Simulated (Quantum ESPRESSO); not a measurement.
# Cu K-edge XANES of Cu (Copper, Fm-3m)

What does one-electron theory with a core hole give for the Cu K edge of Cu (Copper, Fm-3m)?

Calculated with Quantum ESPRESSO 7.5; X-ray absorption near-edge structure, plane-wave PAW LDA, one-electron final states by a Lanczos continued fraction.

### 1. The structure

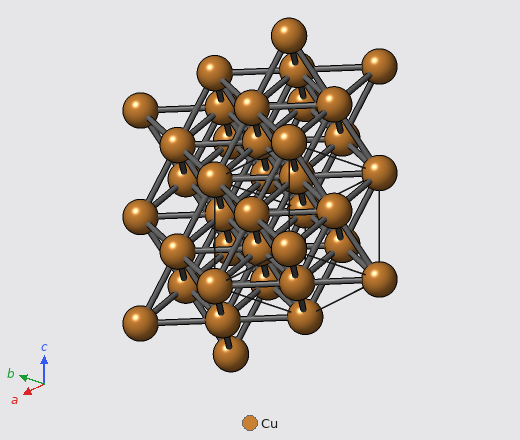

The starting structure, seen from a free direction (copper orange). 2×1×2 cells are drawn. This picture shows the conventional cell, with its axes. Some periodic images of atoms are drawn too.

As a file:

```cif
data_structure
_symmetry_space_group_name_H-M 'P 1'
_symmetry_Int_Tables_number 1
_cell_length_a 2.5562
_cell_length_b 2.5562
_cell_length_c 2.5562
_cell_angle_alpha 60.000
_cell_angle_beta 60.000
_cell_angle_gamma 60.000
_cell_volume 11.81
loop_
_atom_site_label
_atom_site_type_symbol
_atom_site_fract_x
_atom_site_fract_y
_atom_site_fract_z
_atom_site_occupancy
Cu1 Cu 0.00000 0.00000 0.00000 1
```

### 2. Ground state of the crystal

A plain self-consistent run shows whether there is a gap, which decides the set-up of the core-hole run.

The PAW data sets are made with ld1.x, with reconstruction data.

Contents of scf.in:

```
&control
   calculation='scf', prefix='x', pseudo_dir='../pp', outdir='tmp', tprnfor=.true.
/
&system
   ibrav=0, nat=1, ntyp=1, nbnd=10
   ecutwfc=61, ecutrho=340
   occupations='smearing', smearing='mv', degauss=0.015
/
&electrons
   conv_thr=1.0e-08, electron_maxstep=120
   mixing_beta=0.5
/
ATOMIC_SPECIES
Cu3 1.0 Cu.lda-dn-kjpaw.UPF
CELL_PARAMETERS angstrom
  0.00000000 1.80750000 1.80750000
  1.80750000 0.00000000 1.80750000
  1.80750000 1.80750000 0.00000000
ATOMIC_POSITIONS crystal
Cu3  0.00000000 0.00000000 0.00000000
K_POINTS automatic
13 13 13 0 0 0
```

On the command line:

```sh
$ OMP_NUM_THREADS=1 mpirun --oversubscribe --bind-to none -np 8 pw.x -nk 8 -in scf.in > scf.out
```

The log of the run:

```text
     [... banner and references ...]
using ibrav=0 with symmetry is DISCOURAGED, use correct ibrav instead

     G-vector sticks info
     --------------------

     Using Slab Decomposition

     bravais-lattice index     =            0
     lattice parameter (alat)  =       4.8305  a.u.
     unit-cell volume          =      79.7006 (a.u.)^3
     number of atoms/cell      =            1
     number of atomic types    =            1
     number of electrons       =        11.00
     number of Kohn-Sham states=           10
     kinetic-energy cutoff     =      61.0000  Ry
     charge density cutoff     =     340.0000  Ry
     scf convergence threshold =      1.0E-08
     mixing beta               =       0.5000
     number of iterations used =            8  plain     mixing
     Exchange-correlation= SLA  PZ   NOGX NOGC
                           (   1   1   0   0   0   0   0)

     celldm(1)=   4.830501  celldm(2)=   0.000000  celldm(3)=   0.000000
     celldm(4)=   0.000000  celldm(5)=   0.000000  celldm(6)=   0.000000

     crystal axes: (cart. coord. in units of alat)
               a(1) = (   0.000000   0.707107   0.707107 )
               a(2) = (   0.707107   0.000000   0.707107 )
               a(3) = (   0.707107   0.707107   0.000000 )

     reciprocal axes: (cart. coord. in units 2 pi/alat)
               b(1) = ( -0.707107  0.707107  0.707107 )
               b(2) = (  0.707107 -0.707107  0.707107 )
               b(3) = (  0.707107  0.707107 -0.707107 )

     PseudoPot. #1 for Cu:     Pseudo is Projector augmented-wave + core cor, Zval = 11.0

     atomic species   valence    mass     pseudopotential
     Cu3              11.00     1.00000     Cu( 1.00)

     48 Sym. Ops., with inversion, found

   Cartesian axes

     site n.     atom                  positions (alat units)
         1        Cu3    tau(   1) = (   0.0000000   0.0000000   0.0000000  )

     number of k points=    84  Marzari-Vanderbilt smearing, width (Ry)=  0.0150
                       cart. coord. in units 2pi/alat
        k(    1) = (   0.0000000   0.0000000   0.0000000), wk =   0.0009103
        k(    2) = (   0.0543928   0.0543928  -0.0543928), wk =   0.0072827
        k(    3) = (   0.1087857   0.1087857  -0.1087857), wk =   0.0072827
        k(    4) = (   0.1631785   0.1631785  -0.1631785), wk =   0.0072827
        k(    5) = (   0.2175713   0.2175713  -0.2175713), wk =   0.0072827
[...]
k(   82) = (  -0.0543928  -0.4895355   0.7071068), wk =   0.0218480
        k(   83) = (   0.0000000  -0.4351426   0.6527140), wk =   0.0218480
        k(   84) = (  -0.0543928  -0.3807498   0.7071068), wk =   0.0218480

     Dense  grid:     8393 G-vectors     FFT dimensions: (  30,  30,  30)

     Smooth grid:     5065 G-vectors     FFT dimensions: (  25,  25,  25)

     Initial potential from superposition of free atoms

     starting charge      10.9998, renormalised to      11.0000
     Starting wfcs are    9 randomized atomic wfcs +    1 random wfcs
     Checking if some PAW data can be deallocated...

     per-process dynamical memory:    13.4 Mb

     Self-consistent Calculation

     iteration #  1     ecut=    61.00 Ry     beta= 0.50
     Davidson diagonalization with overlap
     ethr =  1.00E-02,  avg # of iterations =  4.1

     Threshold (ethr) on eigenvalues was too large:
     Diagonalizing with lowered threshold

     Davidson diagonalization with overlap
     ethr =  6.35E-04,  avg # of iterations =  1.2

     total energy              =    -207.94872488 Ry
     estimated scf accuracy    <       0.06985623 Ry

     iteration #  2     ecut=    61.00 Ry     beta= 0.50
     Davidson diagonalization with overlap
     ethr =  6.35E-04,  avg # of iterations =  2.0

     total energy              =    -207.96709009 Ry
     estimated scf accuracy    <       0.09231470 Ry

     iteration #  3     ecut=    61.00 Ry     beta= 0.50
[...]
ethr =  1.97E-09,  avg # of iterations =  1.0

     total energy              =    -207.98145413 Ry
     estimated scf accuracy    <       0.00000003 Ry

     iteration #  8     ecut=    61.00 Ry     beta= 0.50
     Davidson diagonalization with overlap
     ethr =  2.44E-10,  avg # of iterations =  1.2

     End of self-consistent calculation

          k = 0.0000 0.0000 0.0000 (   645 PWs)   bands (ev):

     2.8039   9.1664   9.1664   9.1664  10.0131  10.0131  35.2311  37.4144
    37.4144  37.4144

          k = 0.0544 0.0544-0.0544 (   630 PWs)   bands (ev):

     3.0189   9.1212   9.2070   9.2070   9.9977   9.9977  33.5042  35.9421
    36.7675  36.7675

          k = 0.1088 0.1088-0.1088 (   643 PWs)   bands (ev):

     3.6494   9.0107   9.2952   9.2952   9.9832   9.9832  29.5230  35.6092
    35.8160  35.8160

          k = 0.1632 0.1632-0.1632 (   631 PWs)   bands (ev):

     4.6372   8.9159   9.3347   9.3347  10.0567  10.0567  25.5755  35.0554
    35.0554  35.1609

          k = 0.2176 0.2176-0.2176 (   631 PWs)   bands (ev):

     5.8076   9.0215   9.2812   9.2812  10.2429  10.2429  21.9171  34.5379
    34.5379  34.5582

          k = 0.2720 0.2720-0.2720 (   628 PWs)   bands (ev):

[...]
k = 0.1088-0.0000 0.0000 (   629 PWs)   bands (ev):

[...]
k =-0.2720-0.3807 0.3807 (   630 PWs)   bands (ev):

[...]
k =-0.2176-0.3264 0.3264 (   633 PWs)   bands (ev):

[...]
k =-0.1632-0.2720 0.2720 (   630 PWs)   bands (ev):

[...]
k =-0.1088-0.2176 0.2176 (   631 PWs)   bands (ev):

[...]
k =-0.0544-0.1632 0.1632 (   631 PWs)   bands (ev):

[...]
k = 0.0000-0.1088 0.1088 (   636 PWs)   bands (ev):

[...]
k = 0.2176-0.0000 0.0000 (   645 PWs)   bands (ev):

[...]
k = 0.0000-0.2176 0.2176 (   632 PWs)   bands (ev):

[...]
k = 0.3264-0.0000 0.0000 (   641 PWs)   bands (ev):

[...]
k = 0.2176 0.1088 0.0000 (   633 PWs)   bands (ev):

[...]
k = 0.3264 0.1088 0.0000 (   631 PWs)   bands (ev):

[...]
k = 0.3807 0.1632-0.0544 (   633 PWs)   bands (ev):

[...]
k = 0.4351 0.2176-0.1088 (   636 PWs)   bands (ev):

[...]
k = 0.4351 0.1088 0.0000 (   643 PWs)   bands (ev):

[...]
k = 0.4895 0.1632-0.0544 (   651 PWs)   bands (ev):

[...]
k = 0.5439 0.1088 0.0000 (   650 PWs)   bands (ev):

[...]
k = 0.0000-0.5439 0.6527 (   645 PWs)   bands (ev):

[...]
k = 0.4351 0.2176 0.0000 (   639 PWs)   bands (ev):

[...]
k =-0.0544-0.3807 0.5983 (   644 PWs)   bands (ev):

[...]
k = 0.0000-0.3264 0.5439 (   647 PWs)   bands (ev):

[...]
k =-0.0544-0.4895 0.7071 (   644 PWs)   bands (ev):

     7.7786   8.1052   9.4434  10.2216  10.6982  15.3316  20.4871  21.3580
    22.4923  35.3299

          k = 0.0000-0.4351 0.6527 (   654 PWs)   bands (ev):

     7.9635   8.2774   9.1209  10.0665  10.6964  16.9515  19.0326  20.1260
    22.7849  36.4794

          k =-0.0544-0.3807 0.7071 (   650 PWs)   bands (ev):

     8.0671   8.5256   8.7677   9.9866  10.6974  17.0686  19.0286  21.0289
    21.4128  39.5224

     the Fermi energy is    12.3743 ev

!    total energy              =    -207.98145414 Ry
     total all-electron energy =     -3304.865327 Ry
     estimated scf accuracy    <          1.5E-11 Ry
     smearing contrib. (-TS)   =      -0.00012901 Ry
     internal energy E=F+TS    =    -207.98132512 Ry

     The total energy is F=E-TS. E is the sum of the following terms:
     one-electron contribution =     -28.11392287 Ry
     hartree contribution      =      30.54920591 Ry
     xc contribution           =     -43.83885603 Ry
     ewald contribution        =     -81.20905878 Ry
     one-center paw contrib.   =     -85.36869335 Ry

     convergence has been achieved in   8 iterations

     Forces acting on atoms (cartesian axes, Ry/au):

     atom    1 type  1   force =     0.00000000    0.00000000    0.00000000

     Total force =     0.000000     Total SCF correction =     0.000000

     XML data file, charge density, pseudopotentials, collected wavefunctions

=------------------------------------------------------------------------------=
   JOB DONE.
=------------------------------------------------------------------------------=
```

Elapsed: 3 s, on 8 MPI ranks of Arm Neoverse N1, shared host; peak memory 0.05 GiB.

Absorbing atoms carry a label of their own (element plus a letter or digit), as the spectrum program needs them as separate species.

The mesh shows no gap, so the system is treated as a metal and the core electron is put at the Fermi level (neutral cell).

### 3. Spectrum without a core hole, Cu atom 1

This cheap baseline ignores the attraction of the hole: it shows the absorber's empty states as they are in the ground state.

The absorber has 12 Cu at 2.56 Å (cuboctahedral, site symmetry m-3m).

Contents of xspectra.in:

```
&input_xspectra
   calculation='xanes_dipole', edge='K'
   prefix='x', outdir='tmp', xiabs=1, xe0=12.3743
   xonly_plot=.false., x_save_file='xanes.sav'
   xniter=3000, xcheck_conv=20, xerror=0.005
   xcoordcrys=.false., xepsilon(1)=1, xepsilon(2)=0, xepsilon(3)=0
/
&plot
   xnepoint=212, xemin=-10, xemax=45, terminator=.true., cut_occ_states=.true.
   xgamma=0.78
/
&pseudos
   filecore='../Cu.wfc'
/
&cut_occ
   cut_desmooth=0.1, cut_stepl=0.05, cut_stepu=0.05, cut_ierror=1e-5
/
11 11 11 0 0 0
```

On the command line:

```sh
$ OMP_NUM_THREADS=1 mpirun --oversubscribe --bind-to none -np 8 xspectra.x -nk 8 -in xspectra.in > xspectra.out
```

The log of the run:

```text
     [... banner and references ...]
Reading input_file

     calculation: xanes_dipole

     xepsilon  [cartesian coordinates]:   1.000000   0.000000   0.000000

     xonly_plot: FALSE
        => complete calculation: Lanczos + spectrum plot

     filecore (core-wavefunction file): ../Cu.wfc

     main plot parameters:
        cut_occ_states: TRUE
        gamma_mode:  constant
        -> using xgamma [eV]:  0.78
        xemin [eV]: -10.00
        xemax [eV]:  45.00
        xnepoint:  212
        xe0 [eV]:  12.374300 (energy zero read in input file)

[...]
Results of STEP 1 successfully written in x_save_file
     x_save_file name:
     ->  xanes.sav
     x_save_file version:  2

     ... End STEP 1 ...

     ... Begin STEP 2 ...

     The spectrum is calculated using the following parameters:
        xe0 [eV]:   12.3743
        the occupied states are elimintate from the spectrum
        xemin [eV]: -10.00
        xemax [eV]:  45.00
        xnepoint:  212
        constant broadening parameter [eV]:    0.780
        Core level energy [eV]:  -8979.
         (from electron binding energy of neutral atoms in X-ray data booklet)

     Cross-section successfully written in xanes.dat

     ... End STEP 2 ...

                                END JOB XSpectra
```

Wall time 12 s (8 MPI ranks); peak memory 0.11 GiB; 94 s of CPU time.

The Cu K spectrum, Cu atom 1, no core hole (energy from the energy zero of the input (xe0, at the border of filled and empty states); intensity scaled to a mean of 1 over the first 20 eV; the points at xe0, where the cut of filled states can leave a spike, are interpolated):

```tsv
E (eV)	intensity
-2.0	0.08
-0.5	0.21
1.0	0.46
2.5	0.54
4.0	0.51
5.5	0.66
7.0	0.63
8.5	0.88
10.0	1.00
11.5	1.30
13.0	1.50
14.5	1.52
16.0	1.45
17.5	1.38
19.0	1.23
20.5	1.39
22.0	1.84
23.5	1.70
25.0	1.42
26.5	1.57
28.0	1.04
29.5	1.23
31.0	1.19
```

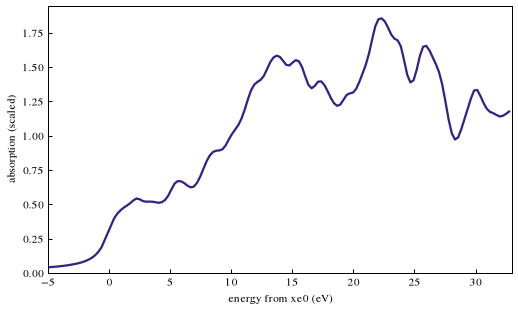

The Cu K edge, Cu atom 1, no core hole: main maxima at 13.7, 22.3 and 26.0 eV.

Main maxima below 30 eV (height): 5.6 eV (0.67), 13.7 eV (1.58), 15.3 eV (1.55), 17.4 eV (1.39), 22.3 eV (1.85) and 26.0 eV (1.65). A K edge sees empty p states on the absorber.

### 4. Supercell without a hole, the energy reference

The photon energy needs a difference of total energies, so the cell and mesh of the coming hole run are first run without a hole.

Contents of scf.in:

```
&control
   calculation='scf', prefix='x', pseudo_dir='../pp', outdir='tmp', tprnfor=.true.
/
&system
   ibrav=0, nat=13, ntyp=1, nbnd=89
   ecutwfc=61, ecutrho=340
   occupations='smearing', smearing='mv', degauss=0.015
/
&electrons
   conv_thr=1.3e-07, electron_maxstep=120
   mixing_beta=0.5
/
ATOMIC_SPECIES
Cu 1.0 Cu.lda-dn-kjpaw.UPF
CELL_PARAMETERS angstrom
  -1.80750000 5.42250000 0.00000000
  5.42250000 0.00000000 1.80750000
  0.00000000 -1.80750000 -5.42250000
ATOMIC_POSITIONS crystal
Cu   0.00000000 0.00000000 0.00000000
Cu   0.38461538 0.46153846 0.15384615
Cu   0.15384615 0.38461538 0.46153846
Cu   0.46153846 0.15384615 0.38461538
Cu   0.76923077 0.92307692 0.30769231
Cu   0.23076923 0.07692308 0.69230769
Cu   0.53846154 0.84615385 0.61538462
Cu   0.07692308 0.69230769 0.23076923
Cu   0.84615385 0.61538462 0.53846154
Cu   0.69230769 0.23076923 0.07692308
Cu   0.30769231 0.76923077 0.92307692
Cu   0.61538462 0.53846154 0.84615385
Cu   0.92307692 0.30769231 0.76923077
K_POINTS automatic
5 5 5 0 0 0
```

On the command line:

```sh
$ OMP_NUM_THREADS=1 mpirun --oversubscribe --bind-to none -np 8 pw.x -nk 8 -in scf.in > scf.out
```

The log of the run:

```text
     [... banner and references ...]
[banner, memory and clock lines left out]
NOTICE: Bravais lattice has wrong number ( 3) of symmetries - symmetries are disabled
     Found identity + (  0.3846  0.4615  0.1538) symmetry
     This is a supercell, fractional translations are disabled
     using ibrav=0 with symmetry is DISCOURAGED, use correct ibrav instead

     G-vector sticks info

     bravais-lattice index     =            0
[...]
atom    3 type  1   force =     0.00001057   -0.00000491   -0.00000626
[...]
atom   12 type  1   force =    -0.00002105    0.00002714    0.00003178
     atom   13 type  1   force =     0.00001596    0.00000623    0.00002529

     Total force =     0.000168     Total SCF correction =     0.000282
     SCF correction compared to forces is large: reduce conv_thr to get better values

     XML data file, charge density, pseudopotentials, collected wavefunctions
[key lines of the parts left out:]
!    total energy              =   -2703.75760514 Ry
the Fermi energy is    12.2369 ev
convergence has been achieved in  10 iterations
```

Wall time 5.7 min (8 MPI ranks); peak memory 0.31 GiB.

Reference energy: -584544.767 eV with the cores included.

### 5. The atom with a core hole

The frozen core must hold the hole, so the absorber gets a data set of its own.

Contents of Cu.lda-dn-kjpaw-1sch.ld1.in:

```
&input
   title='Cu', zed=29., rel=1, iswitch=3, dft='PZ',
   config='1s1 2s2 2p6 3s2 3p6 4s2 4p0 3d10'
/
&inputp
   file_pseudopw='Cu.lda-dn-kjpaw-1sch.UPF', author='',
   lpaw=.true.,
   pseudotype=3,
   lloc=-1,
   rcloc=1.9,
   which_augfun='PSQ',
   rmatch_augfun_nc=.true.,
   nlcc=.true.,
   new_core_ps=.true.,
   rcore=1.0,
   tm=.true.,
   zval=12,
   lgipaw_reconstruction=.true., use_paw_as_gipaw=.true.
/
6
4S  1  0  2.00  0.00  1.17  2.10  0.0
4S  1  0  0.00  6.10  1.17  2.10  0.0
4P  2  1  0.00  0.00  1.17  2.10  0.0
4P  2  1  0.00  6.30  1.17  2.10  0.0
3D  3  2  10.00  0.00  1.17  1.80  0.0
3D  3  2  0.00  -0.20  1.17  1.80  0.0
```

On the command line:

```sh
$ ld1.x < Cu.lda-dn-kjpaw-1sch.ld1.in > Cu.lda-dn-kjpaw-1sch.ld1.out
```

The log of the run:

```text
     [... banner and references ...]
PAW data will be used for GIPAW calculation
     --------------------------- All-electron run ----------------------------

     Cu
     scalar relativistic calculation

     atomic number is 29.00
     dft =PZ   lsd =0 sic =0 latt =0  beta=0.20 tr2=1.0E-14
     Exchange-correlation= PZ
                           (   1   1   0   0   0   0   0)
     mesh =1199 r(mesh) = 100.25372 a.u. xmin = -7.00 dx = 0.01250
     1 Ry =  13.60569312 eV, c = 137.03599908

     n l     nl                  e(Ry)          e(Ha)          e(eV)
     1 0     1S 1( 1.00)      -673.7219      -336.8609     -9166.4529
     2 0     2S 1( 2.00)       -83.0473       -41.5236     -1129.9159
     2 1     2P 1( 6.00)       -73.5362       -36.7681     -1000.5110
[...]
3 2     3D 1(10.00)        -0.7898        -0.3949       -10.7453

     final scf error:  3.6E-15 reached in  23 iterations

     Etot =   -2643.535718 Ry,   -1321.767859 Ha,  -35967.135736 eV

     Ekin =    2675.040961 Ry,    1337.520480 Ha,   36395.786403 eV
     Encl =   -6539.748393 Ry,   -3269.874196 Ha,  -88977.809733 eV
     Eh   =    1335.868962 Ry,     667.934481 Ha,   18175.423154 eV
     Exc  =    -114.697248 Ry,     -57.348624 Ha,   -1560.535560 eV

     normalization and overlap integrals

     s(1S/1S) =  1.000000  <r> =   0.0517  <r2> =    0.0036  r(max) =   0.0341
     s(1S/2S) = -0.004157
     s(1S/3S) = -0.001547
     s(1S/4S) = -0.000367
     s(2S/2S) =  1.000000  <r> =   0.2298  <r2> =    0.0623  r(max) =   0.1935
[...]
s(2P/2P) =  1.000000  <r> =   0.1991  <r2> =    0.0486  r(max) =   0.1526
     s(2P/3P) = -0.000741
     s(2P/4P) = -0.000107
     s(3S/3S) =  1.000000  <r> =   0.6915  <r2> =    0.5532  r(max) =   0.5961
[...]
Encl =   -6539.748393 Ry,   -3269.874196 Ha,  -88977.809733 eV
     Eh   =    1335.868962 Ry,     667.934481 Ha,   18175.423154 eV
     Exc  =    -114.697248 Ry,     -57.348624 Ha,   -1560.535560 eV

     normalization and overlap integrals

[...]
s(2S/4S) = -0.000212
     s(2P/2P) =  1.000000  <r> =   0.1991  <r2> =    0.0486  r(max) =   0.1526
     s(2P/3P) = -0.000741
     s(2P/4P) = -0.000107
     s(3S/3S) =  1.000000  <r> =   0.6915  <r2> =    0.5532  r(max) =   0.5961
     s(3S/4S) = -0.000124
     s(3P/3P) =  1.000000  <r> =   0.7159  <r2> =    0.6064  r(max) =   0.5961
     s(3P/4P) = -0.000066
     s(4S/4S) =  1.000000  <r> =   2.6699  <r2> =    8.3652  r(max) =   2.1069
     s(4P/4P) =  1.000000  <r> =   4.1268  <r2> =   20.8534  r(max) =   3.0274
     s(3D/3D) =  1.000000  <r> =   0.9068  <r2> =    1.1188  r(max) =   0.5600

     ------------------------ End of All-electron run ------------------------

     ---------------------- Testing the pseudopotential ----------------------

     Cu
     scalar relativistic calculation

     atomic number is 29.00   valence charge is 12.00
     dft = SLA  PZ   NOGX NOGC   lsd =0 sic =0 latt =0  beta=0.20 tr2=1.0E-14
     mesh =1199 r(mesh) = 100.25372 xmin = -7.00 dx = 0.01250

     n l     nl             e AE (Ry)        e PS (Ry)    De AE-PS (Ry)
     1 0     4S   1( 2.00)       -0.44770       -0.44770        0.00000
     2 1     4P   1( 0.00)       -0.09469       -0.09469        0.00000
     3 2     3D   1(10.00)       -0.78977       -0.78977        0.00001

     eps = 8.1E-15  iter =  4

     Etot =   -2643.535718 Ry,   -1321.767859 Ha,  -35967.135736 eV
     Etotps =  -215.925849 Ry,    -107.962925 Ha,   -2937.820843 eV

     Ekin =     228.621191 Ry,     114.310595 Ha,    3110.549765 eV
     Encl =    -453.165261 Ry,    -226.582630 Ha,   -6165.627470 eV
     Ehrt =     123.315460 Ry,      61.657730 Ha,    1677.792311 eV
     Ecxc =    -114.697240 Ry,     -57.348620 Ha,   -1560.535448 eV
     (Ecc =     -19.984111 Ry,      -9.992055 Ha,    -271.897679 eV)

     ---------------------- End of pseudopotential test ----------------------
```

Wall time 0.81 s (1 MPI rank); peak memory 0.13 GiB.

Removing the core electron and adding it to the valence shell costs the free atom 8992.5 eV.

(Continued in part 2 of 3.)

[Banner, clock and machine lines of the logs are left out without a mark of their own.]

[Logs are printed without paths, hosts, clocks, repeated set-up lines and the standing remarks that a program may print on its own settings, such as how far it seeks lower states.]

[Hosts, paths, dates, database ids (printed as entryN), source tags and the programs' standing remarks are cut or masked in the printed files.]

[Lists of maxima count a maximum above −3 eV only where it reaches 4 % of the highest in the window and stands out from its surroundings by 2 % of it (1.5 % where it reaches 55 %); shoulders and weaker maxima are passed over, and of the rest the first, up to two pre-edge ones and the few strongest are named.]
